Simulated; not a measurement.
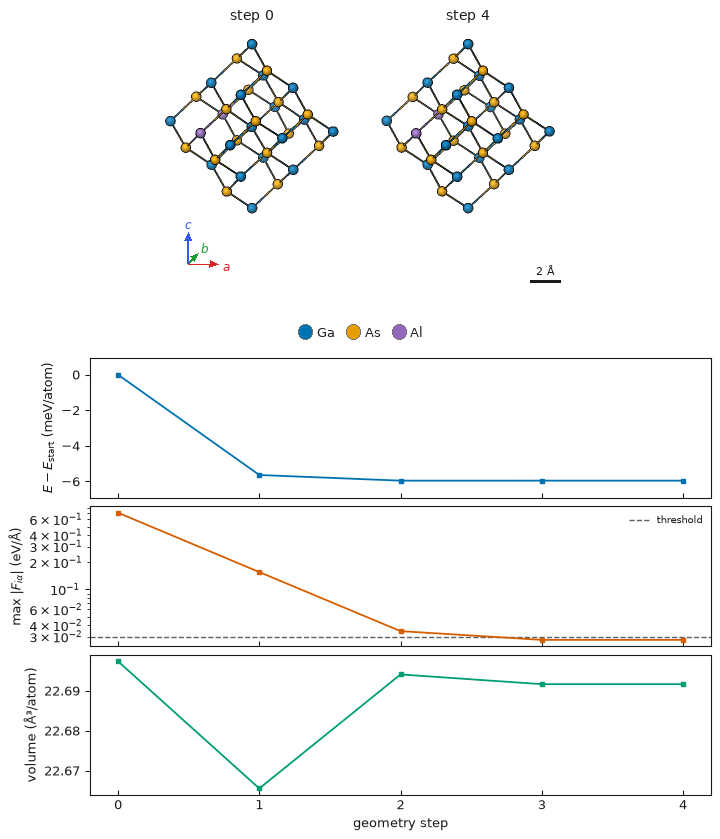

First and last geometry of a relaxation of a crystal of Ga₂₆As₃₂Al₆ (a generated structure), with the history of the run. A ball-and-stick model of the atoms within 5.8 Å of the atom that moves most (axes of the cell of the calculation), seen slightly off an axis.

Theory: DFT, PBEsol, PAW, plane waves. Settings: plane-wave cutoff 420 eV; k-point mesh 1 × 1 × 1; mesh shifted by (0.25, 0.25, 0.25); no spin polarisation; cell relaxed at fixed shape; force threshold 0.03 eV/Å; at most 80 steps.

**What do the curves and the structures tell?**

It converged. The energy falls by 6.0 meV per atom in 4 geometry steps. The largest force component goes from 0.71 to 0.028 eV/Å. Pressure: 0.07 GPa at the start and 0.01 GPa at the end. The largest move is that of a Ga atom, 0.071 Å roughly along [2 −1 3]. By element the largest moves are Ga 0.071 Å, As 0.066 Å, Al 0.051 Å. The cell doesn't change. Among the contacts that change: As–Ga 2.523 → 2.449 Å, As–Ga 2.382 → 2.451 Å, As–Ga 2.500 → 2.452 Å, Al–As 2.409 → 2.452 Å. Bond angles that change, for instance: As–Ga–As 111.9° → 109.2°, Ga–As–Al 107.5° → 109.9°, As–Ga–As 111.5° → 109.5°. The space group stays P1 (No. 1). Cost: 12 s on 1 × NVIDIA H100 80GB HBM3 with 4 threads of AMD EPYC 7R13 Processor, peak memory 1.5 GiB.
